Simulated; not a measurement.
# Counting the atoms in a cell of CO₂

CO₂ (space group Fm3̄m, No. 225); a = 4.379 Å. The picture shows the structure after relaxing cell and atoms with LDA.

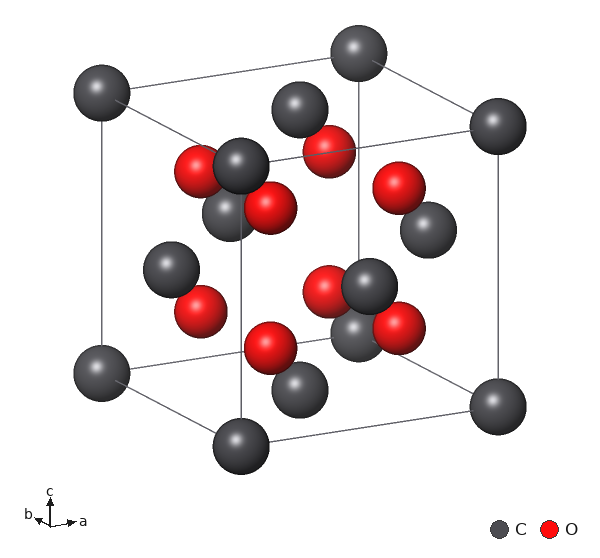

The picture shows more atoms than one cell owns: a corner is shared by eight cells, an edge by four and a face by two. That gives:

```
element        place  drawn  share of each  atoms
      C  at a corner      8            1/8      1
      C    on a face      6            1/2      3
      O       inside      8              1      8
```

So the cell holds 4 C and 8 O, which is four formula units of CO₂.

Its volume is 83.94 Å³ and the atoms in it weigh 176.04 u, so the density is 176.04 × 1.6605 / 83.94 = 3.48 g/cm³.

This arrangement was built for the calculation; it isn't taken from a measured crystal.

The run (cell relaxation, LDA, CO2, 3 atoms, k-mesh 16×16×16, cutoff 420 eV) took 5.7 s on 2 threads of Arm Neoverse V2, shared host.
